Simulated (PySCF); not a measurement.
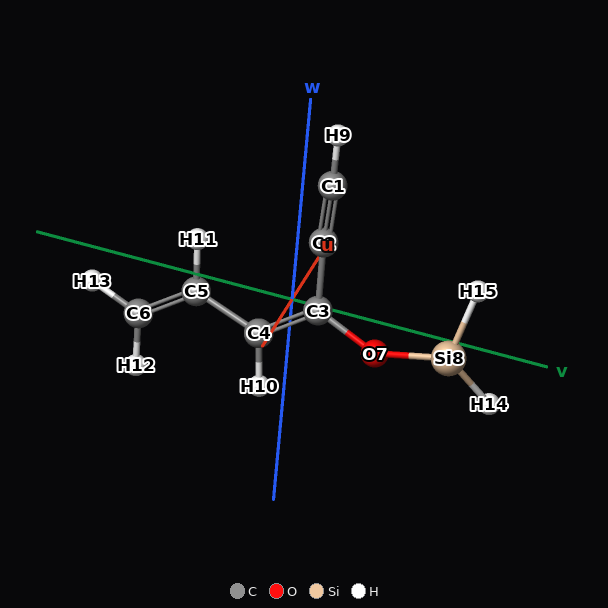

The lines u, v and w are the principal axes of the g tensor. Charge 0, doublet. The computed structure is the end point of a GFN2-xTB optimisation. No frequency run is at hand to confirm it as a minimum. Properties computed with UKS B3LYP, pcH-1 on C H O Si, non-relativistic, mean-field spin-orbit, GIAO (PySCF 2.14.0).

> Along which axis does g lie farthest from the free-electron value?

Along v (close to the long direction C6···Si8): the shift is 1898 ppm.

Give the principal values and shifts.

```tsv
axis	g	shift (ppm)
u	2.00213	−191
v	2.00422	1898
w	2.00116	−1161
```

The geometry is semi-empirical. Around Si such bond lengths and angles can be off by a tenth of an ångström or more and by several degrees, and values that hang on the shape move with them.

Run time: the PySCF run behind this (15 atoms in its input) took 90 s on one thread of Arm Neoverse V1, with a peak memory of 1.1 GiB. The host was shared with other jobs.
